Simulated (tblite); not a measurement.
# C₃H₉F₂Si₂: frequency calculation

The run: frequency calculation of C₃H₉F₂Si₂, multiplicity 2. Method and program: GFN2-xTB harmonic vibrations, gas phase (tblite 0.8.0).

It belongs to a series of runs on one base structure; here: H added to sp2 C.

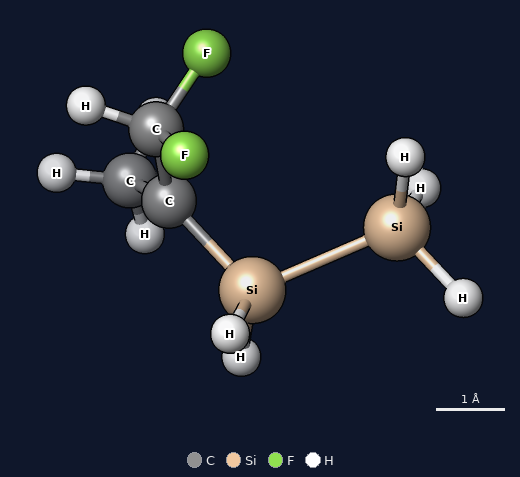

*The input geometry (ball-and-stick view, seen at a tilt).*

Bond lengths as drawn: C–C 1.48 to 1.49 Å, C–F 1.36 to 1.38 Å, C–H 1.09 to 1.10 Å, C–Si 1.84 Å, H–Si 1.46 to 1.47 Å and Si–Si 2.34 Å.

### The input
```
{"job": {"kind": "ir", "xc": "GFN2-xTB", "basis": "xTB"}, "charge": 0, "multiplicity": 2}
C     -1.338270    -1.428875    -0.762040
C     -0.834952    -0.379050     0.160220
Si     0.765688    -0.445281     1.073897
Si     2.379260     0.799638    -0.075135
C     -1.518615     0.924434     0.044366
F     -1.117428     1.800001     1.003188
F     -1.227394     1.561747    -1.148371
H     -0.756819    -2.340343    -0.661473
H     -2.386595    -1.657233    -0.549715
H     -1.295521    -1.095198    -1.803489
H      0.572887     0.079603     2.430203
H      1.106698    -1.870833     1.178959
H      1.989211     2.196560    -0.247795
H      3.647044     0.768805     0.661174
H      2.627423     0.231121    -1.403548
H     -2.620214     0.863847     0.088147
```

The first line tells a small driver script what to run in tblite; the rest is the geometry in Å.

Machine: 1 CPU thread, shared host.

Launch command:
```bash
OMP_NUM_THREADS=1 python <driver script> task.json out
```

### The program's output
```
mode    cm-1     km/mol
  1      29.8      1.77
  2      33.5      0.96
  3      42.2      0.74
  4      78.5      0.58
  5     127.7      2.92
  6     165.6      2.58
  7     186.3     13.91
  8     277.8      3.24
  9     376.2     58.76
 10     408.2     15.59
 11     423.3      1.47
 12     431.5      8.06
 13     455.2      3.68
 14     473.1      3.44
 15     559.4     13.62
 16     591.6     17.27
 17     629.4    124.27
 18     661.0    128.47
 19     755.5    663.63
 20     794.7    125.51
 21     798.0     30.30
 22     802.2    276.34
 23     886.6    181.55
 24     961.5     56.56
 25     980.9      9.99
 26    1053.3     73.03
 27    1195.2     10.02
 28    1221.8     48.44
 29    1244.2     15.96
 30    1291.8     65.66
 31    1393.3      9.52
 32    1463.0      4.78
 33    1477.1     10.50
 34    2193.4    281.92
 35    2210.0     79.50
 36    2228.7    272.97
 37    2237.2    436.40
 38    2286.1    287.34
 39    2839.8     49.59
 40    2925.4     14.98
 41    2956.0     25.73
 42    3053.0     19.00
```

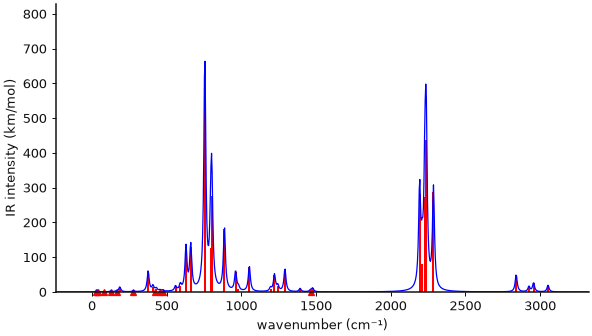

*Harmonic infrared spectrum, unscaled: sticks (degenerate modes added up, dark ones marked on the axis) with a Lorentzian envelope of 16 cm⁻¹ full width, scaled to the tallest stick.*

42 modes from 30 to 3053 cm⁻¹, none imaginary. The strongest line is at 756 cm⁻¹ (664 km/mol).

### Summary

```json
{"quantity": "outcome", "value": "converged"}
{"quantity": "total energy", "value": "−649.4001 eV"}
{"quantity": "zero-point energy", "value": "64.6150 kcal/mol"}
{"quantity": "peak memory", "value": "0.18 GiB"}
```

Timing: the GFN2-xTB harmonic vibrations run behind this (16 atoms in its input) took 0.48 s of wall time on one thread of Arm Neoverse V2. The machine was shared, so the time is rough.
